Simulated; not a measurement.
Gd: single-point calculation

Gd (P6₃/mmc, 2 atoms in the cell), computed with DFT PBE+U, scalar-relativistic, plane waves, PAW, Ueff = 6 eV on Gd f.

The run did not end well. It belongs to a series of runs on one base structure; here: flat spin spiral, q = 0.5 K.

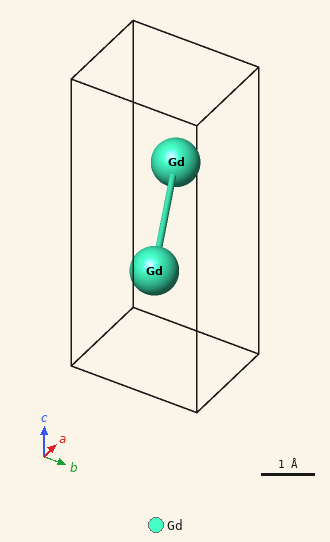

The structure as given in the input (ball-and-stick view of the cell of the calculation, seen at an oblique angle). Near neighbours in the crystal (not all of them lie inside the picture): Gd has 12 Gd at 3.57 to 3.64 Å.

### Input
```yaml
crystal:
  lattice:
    - [3.6399995402, 0.0, 0.0]
    - [-1.8199997701, 3.1523320716, 0.0]
    - [0.0, 0.0, 5.7803192698]
  atoms:
    - { symbol: Gd, position: [0.3333333333, 0.6666666667, 0.75], spin: 8.21, spin_axis: [1.0, 0.0, 0.0] }
    - { symbol: Gd, position: [0.6666666667, 0.3333333333, 0.25], spin: 8.21, spin_axis: [1.0, 0.0, 0.0] }
basis:
  ecutwfc: 420
  ecutrho_ratio: 4
kpoints:
  mp_grid: { grid: [10, 10, 6] }
hamiltonian:
  xc: pbe
  hubbard: { sites: [{ species: Gd, l: f, u_eff: 6.0 }] }
scf:
  occupations: { method: gaussian, width: 0.05 }
output:
  forces: true
  stress: false
  eigenvalues: true
  populations: true
  hubbard: { sites: [{ species: Gd, l: f }] }
magnetization:
  noncollinear: true
  spin_orbit: false
  spin_spiral: { q: [0.16666667, 0.16666667, 0.0] }
```

Machine: 8 threads of Intel Xeon (Granite Rapids), 64 GiB of memory available, shared host.

Launch command:
```bash
dft run input.yaml --threads 8 --pin off --max-ram 14336MiB --backend cpu --events-out ev --progress --plain --runs-dir out
```

### What the program printed
```
Warning: magnetization.spin_spiral: disabling space-group detection — beside a Hubbard shell, its report or a lock it is not worked out which of the operations that keep the spiral keep those too, and one that does not would average them into another order's, and files of the run's orbitals state none, so no spatial operation reduces the k-mesh or symmetrises the density; of a planar spiral with no Hubbard correction or report and no files of its own orbitals, on a mesh that holds points beside their negatives, k and −k, whose spinors are each other's conjugates with the components exchanged, are solved as one point, and the moment along z is held at nought; crystal.symmetry.detect: false solves the whole mesh
Gd: projections on atomic orbitals take those of the free atom [Kr 4d10] 4f7 5s2 5p6 5d1 6s2, of charge +0.00 (hamiltonian.pseudopotentials.projection_atoms); the dataset's partial waves leave at most 2.5e-4 of an orbital's norm unspanned inside its sphere
band count auto-derived: 60, from the close of a first SCF at 44 (N_el = 36.0; filled up to band 36; 44 by the electrons, moments and atoms)
Engine: dft, x86_64-unknown-linux-gnu
Pseudopotentials: kind: paw
Pseudopotential: Gd, paw, valence charge 18, recommended cutoff 420 eV (normal), Gd.paw
Functional definition: PBE
  parameter kappa = 0.804
  parameter beta = 0.06672455060314922
  exchange = pbe_x(kappa = kappa, mu = beta*pi^2/3)
  correlation = pbe_c(beta = beta)
Crystal: 2 atoms, lattice volume = 66.326 Å³
Basis set: ecut = 420 eV, 1291 PW (Γ), exchange–correlation on 54×54×90 points (8 copies of the dense FFT grid, shifted against one another)
Bands: 44, of which v1, the nominal top of the filled ones, is band 36 counted from 1 (35 counted from 0)
Symmetry: 1 space group operations
k-points: 600
Spin spiral: q = (0.16666667, 0.16666667, 0) of the reciprocal vectors; moments are told in the frame that turns with it, a site's in that at the site
Non-local potential: Gd, projectors of the file, l = 0: 3, l = 1: 2, l = 2: 2, l = 3: 3
PAW form: soft (Blöchl's): semilocal exchange-correlation on the pseudo side does not see the compensation charge
PAW one-centre angular grid: Gd, 590 points (default); XC on 64 Gauss nodes
Initial density: superposition of atomic densities (chi_scale 0.1, normalization cell)
Starting moments: Σ|m| = 16.42 μB on 2 of 2 sites
Initial wavefunctions: pseudopotential atomic-orbital guess
Functional: x = pbe(κ = 0.804, μ = 0.2195149727645171), c = pbe(β = 0.06672455060314922)
SCF iter   1: F=—  HF=-18659.497237 eV  |F-HF|=—  |Δ(HF+E_count)|=         —  Δρ=4.59e-1  dr2=2.29e0  dr2_m=3.25e1  ethr=3.10e-3  |M|=1.62e1 ∫|m|=1.65e1 μB  |m|>n=0.0e0 m-floor=0.0e0 τ_xc=1.8e-1 mc-row=0.0e0  β_m=1.00  ⟨swp⟩=15.8  Hψ=182087  notcnv=0
preconditioner: auto → Kerker (q_TF=auto, 2.464 Å⁻¹)  [metal: Δε(μ)=0.008 eV  Ē_g=11.900 eV  σ=0.050 eV  W_gap=0.08  n_scr=22 (ndim 8)  ℏωp=25.8 eV  f_vac=0.000  D(μ)=2.67/eV (n_scr^D=22)]
spin=Noncollinear: Kerker preconditioning applied to the charge; magnetization (m_x, m_y, m_z) channels mix plain (no charge-response kernel on spin).
SCF iter   2: F=—  HF=-18653.781086 eV  |F-HF|=—  |Δ(HF+E_count)|=    5.72e0  Δρ=4.04e-2  dr2=9.67e-1  dr2_m=4.52e-1  ethr=3.10e-3  |M|=1.58e1 ∫|m|=1.61e1 μB  |m|>n=0.0e0 m-floor=0.0e0 τ_xc=7.3e-1 mc-row=0.0e0  β_m=0.30  ⟨swp⟩=5.8  Hψ=74234  notcnv=0  defer=1428
SCF iter   3: F=—  HF=-18659.646199 eV  |F-HF|=—  |Δ(HF+E_count)|=    5.87e0  Δρ=3.73e-2  dr2=6.12e-2  dr2_m=3.33e-1  ethr=2.69e-3  |M|=1.57e1 ∫|m|=1.60e1 μB  |m|>n=0.0e0 m-floor=0.0e0 τ_xc=4.1e-1 mc-row=0.0e0  β_m=0.30  ⟨swp⟩=5.7  Hψ=63445  notcnv=0  defer=1469
SCF iter   4: F=—  HF=-18662.037250 eV  |F-HF|=—  |Δ(HF+E_count)|=    2.39e0  Δρ=2.49e-2  dr2=2.07e-2  dr2_m=1.56e-1  ethr=1.70e-4  |M|=1.57e1 ∫|m|=1.59e1 μB  |m|>n=0.0e0 m-floor=0.0e0 τ_xc=2.7e-1 mc-row=0.0e0  β_m=0.30  ⟨swp⟩=6.3  Hψ=69347  notcnv=0  defer=1437
SCF iter   5: F=—  HF=-18663.218038 eV  |F-HF|=—  |Δ(HF+E_count)|=    1.18e0  Δρ=1.88e-2  dr2=5.70e-3  dr2_m=8.56e-2  ethr=5.75e-5  |M|=1.56e1 ∫|m|=1.59e1 μB  |m|>n=0.0e0 m-floor=0.0e0 τ_xc=1.9e-1 mc-row=0.0e0  β_m=0.30  ⟨swp⟩=5.1  Hψ=65747  notcnv=0  defer=1436
SCF iter   6: F=—  HF=-18663.717588 eV  |F-HF|=—  |Δ(HF+E_count)|=   5.00e-1  Δρ=1.42e-2  dr2=7.28e-3  dr2_m=4.75e-2  ethr=1.58e-5  |M|=1.56e1 ∫|m|=1.58e1 μB  |m|>n=0.0e0 m-floor=0.0e0 τ_xc=1.5e-1 mc-row=0.0e0  β_m=0.30  ⟨swp⟩=5.0  Hψ=69898  notcnv=0  defer=1436
SCF iter   7: F=—  HF=-18663.974001 eV  |F-HF|=—  |Δ(HF+E_count)|=   2.56e-1  Δρ=9.22e-3  dr2=5.30e-4  dr2_m=2.17e-2  ethr=1.58e-5  |M|=1.55e1 ∫|m|=1.58e1 μB  |m|>n=0.0e0 m-floor=0.0e0 τ_xc=1.3e-1 mc-row=0.0e0  β_m=0.30  ⟨swp⟩=4.5  Hψ=64612  notcnv=0  defer=1433
Mixer restart at iter 7: flushing history
spin-set hold released at iteration 7 (site moments contracting): the magnetisation degrees of freedom join the quasi-Newton model from the next iteration; the mixer history was flushed
SCF iter   8: F=—  HF=-18664.104124 eV  |F-HF|=—  |Δ(HF+E_count)|=   1.30e-1  Δρ=6.25e-3  dr2=3.45e-4  dr2_m=1.05e-2  ethr=1.47e-6  |M|=1.55e1 ∫|m|=1.58e1 μB  |m|>n=0.0e0 m-floor=0.0e0 τ_xc=1.1e-1 mc-row=0.0e0  β_m=0.65  ⟨swp⟩=4.0  Hψ=77246  notcnv=0  defer=1433
SCF iter   9: F=—  HF=-18664.236402 eV  |F-HF|=—  |Δ(HF+E_count)|=   1.32e-1  Δρ=1.33e-3  dr2=3.61e-4  dr2_m=2.94e-4  ethr=9.57e-7  |M|=1.54e1 ∫|m|=1.57e1 μB  |m|>n=0.0e0 m-floor=0.0e0 τ_xc=8.3e-2 mc-row=0.0e0  β_m=0.71  ⟨swp⟩=5.5  Hψ=88500  notcnv=0  defer=1433
SCF iter  10: F=—  HF=-18664.236726 eV  |F-HF|=—  |Δ(HF+E_count)|=   3.24e-4  Δρ=5.05e-4  dr2=4.04e-5  dr2_m=4.72e-5  ethr=9.57e-7  |M|=1.54e1 ∫|m|=1.57e1 μB  |m|>n=0.0e0 m-floor=0.0e0 τ_xc=8.1e-2 mc-row=0.0e0  β_m=0.80  ⟨swp⟩=3.6  Hψ=61722  notcnv=0  defer=1432
SCF iter  11: F=—  HF=-18664.236895 eV  |F-HF|=—  |Δ(HF+E_count)|=   1.70e-4  Δρ=2.75e-4  dr2=3.73e-5  dr2_m=1.28e-5  ethr=1.12e-7  |M|=1.54e1 ∫|m|=1.57e1 μB  |m|>n=0.0e0 m-floor=0.0e0 τ_xc=7.9e-2 mc-row=0.0e0  β_m=0.76  ⟨swp⟩=3.9  Hψ=62863  notcnv=0  defer=1432
```

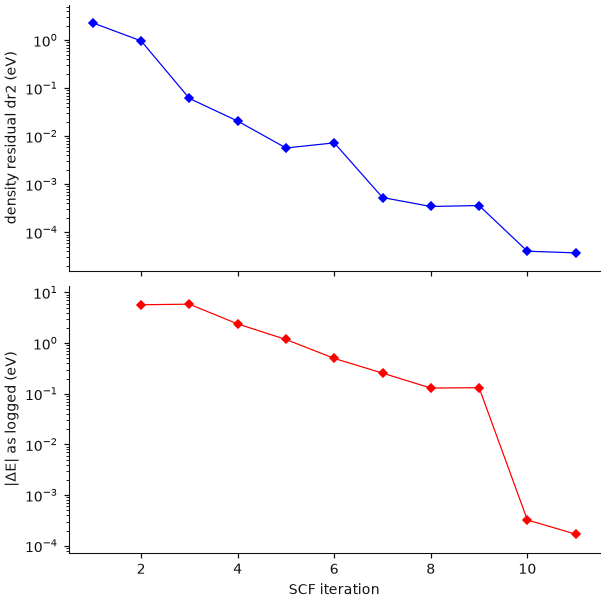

Convergence of the self-consistent field: density residual dr2 and size of the energy change against the SCF iteration. The run ended after 11 iterations.

```
Error: SIGTERM received: cancelled by the caller after 11 completed SCF iterations
```

### What the run reported

| quantity | value |
| --- | --- |
| outcome | stopped at the time limit |
| space group (tolerance 0.01 Å) | P6₃/mmc (194) |
| wall time | 54 s (CPU time 6.6 min) |
| peak memory | 4.6 GiB |

### Diagnosis

The run was cut off by its time limit, so the output is incomplete.
